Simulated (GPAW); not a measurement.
# Property calculation, with input and output: AlHBr

The run: property calculation of AlHBr, multiplicity 2. Method and program: BLYP/real-space grid, UKS, dispersion TS, scalar-relativistic datasets (GPAW 26.7.0).

The run did not end well. The atoms were displaced at random from an optimised geometry.

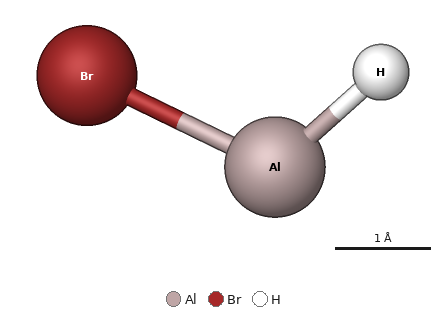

Fig. 1: The input geometry (ball-and-stick view, seen at a tilt). Sticks mark near contacts. Bond lengths as drawn: Al–Br 2.26 Å and Al–H 1.58 Å.

**Input (albrh.py)**
```python
import numpy as np
from ase import Atoms
from ase.calculators.vdwcorrection import vdWTkatchenko09prl
from ase.units import Bohr, Debye
from gpaw import GPAW, setup_paths
from gpaw.analyse.hirshfeld import HirshfeldPartitioning
from gpaw.analyse.vdwradii import vdWradii
from gpaw.atom.configurations import parameters
from gpaw.atom.generator import Generator
from gpaw.mpi import world

# Set up the molecule
positions_bohr = np.array(
              [[ -0.558527,  -1.153345,  -0.577001],
               [  2.864022,   0.029217,   1.693722],
               [ -2.446477,   1.062160,  -1.266912]])
atoms = Atoms(['Al', 'Br', 'H'], positions=positions_bohr * Bohr)
atoms.set_cell([12.0, 12.0, 12.0])
atoms.center()
atoms.set_initial_magnetic_moments([1.0, 0.0, 0.0])

# Generate the setups first
for symbol in ['Al', 'Br', 'H']:
    Generator(symbol, xcname='BLYP', scalarrel=True, nofiles=True, txt=None).run(**parameters[symbol])
setup_paths.insert(0, '.')

# DFT calculator
gpaw_calc = GPAW(mode='fd',
                 h=0.2,
                 xc='BLYP',
                 occupations={'name': 'fermi-dirac', 'width': 0.0, 'fixmagmom': True},
                 maxiter=120,
                 symmetry='off',
                 legacy_gpaw=True,
                 txt='albrh.txt')
atoms.calc = vdWTkatchenko09prl(HirshfeldPartitioning(gpaw_calc), vdWradii(atoms.get_chemical_symbols(), 'PBE', world=world))

energy = atoms.get_potential_energy()
print(f'Energy = {energy:.5f} eV')
forces = atoms.get_forces()
print('Forces (eV/Ang)')
for symbol, f in zip(atoms.symbols, forces):
    print(f'{symbol:2} {f[0]:9.4f} {f[1]:9.4f} {f[2]:9.4f}')
dipole = gpaw_calc.get_dipole_moment(atoms) / Debye
print(f'Dipole = {np.linalg.norm(dipole):.3f} D')
print('Moments:', gpaw_calc.get_magnetic_moments(atoms).round(3))
hirshfeld = HirshfeldPartitioning(gpaw_calc)
charges = hirshfeld.get_charges()
volumes = hirshfeld.get_effective_volume_ratios()
for symbol, q, v in zip(atoms.symbols, charges, volumes):
    print(f'{symbol:2} charge {q:7.3f}  volume ratio {v:6.3f}')
```

Run as:
```bash
python3 albrh.py
```

**Output**
```
gpaw.KohnShamConvergenceError: Did not converge!  See text output for help.
```

**Outcome**

- outcome: not converged
- hardware: 1 thread of Intel Xeon (Granite Rapids), 128 GiB of memory available, shared host
- wall time: 3.3 min
- peak memory: 0.65 GiB

The run did not converge. Its last values are not results. The record of the run, not the program, notes: datasets made with stock radii, not tested.
